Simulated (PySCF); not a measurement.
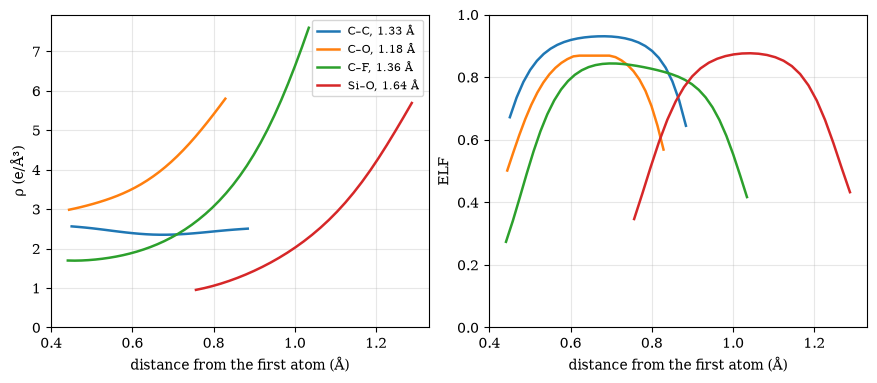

The picture shows: C₄H₆FO₂Si (SMILES O=[C]C/C(F)=C\O[SiH3]) (doublet). Total electron density and ELF along straight lines between neighbouring atoms. The curves leave out the atomic cores.

Geometry: GFN2-xTB.

These are results of UKS B3LYP, pcH-1 on C F H O Si, non-relativistic, mean-field spin-orbit, GIAO in PySCF, not measurements.

Input

```
{"job": {"kind": "epr", "basis": "pcH-1"}, "charge": 0, "multiplicity": 2}
O      2.240548     1.264725     1.219908
C      2.438440     0.978796     0.088460
C      1.842177    -0.021762    -0.852526
C      0.998787    -1.023967    -0.139506
F      1.643747    -2.166697     0.203135
C     -0.260861    -0.859911     0.267805
O     -0.945292     0.253805    -0.032590
Si    -2.485893     0.696803     0.289632
H      1.235728     0.555534    -1.554122
H      2.648873    -0.513087    -1.399311
H     -0.762833    -1.635569     0.830360
H     -3.412129    -0.215896    -0.384594
H     -2.745055     0.658132     1.728110
H     -2.436917     2.028621    -0.286930
```

Run with:

```sh
OMP_NUM_THREADS=1 python probes_run.py task.json out
```

Q: What kind of bonding do the profiles show?

A: C–C (1.33 Å): ρ at the midpoint is about 2.4 e/Å³; the ELF peaks at about 0.95 between the atoms (a multiple bond).
C–O (1.18 Å): the density is about 3.5 e/Å³ at the midpoint; the ELF peaks at about 0.85 between the atoms: a short, multiple covalent bond.
C–F (1.36 Å): ρ is about 2.2 e/Å³ halfway, with its minimum of 1.7 e/Å³ about 0.5 Å from C; the ELF peaks at about 0.85 between the atoms, as expected for a shared but strongly polarised pair.
Si–O (1.64 Å): ρ is about 1.1 e/Å³ halfway; the ELF peaks at about 0.90 between the atoms: a shared but strongly polarised pair.

Run time: the PySCF run behind this (14 atoms in its input) needed 68 s on one thread of Arm Neoverse V2, with a peak memory of 1 GiB. The host was shared, so the time is rough.
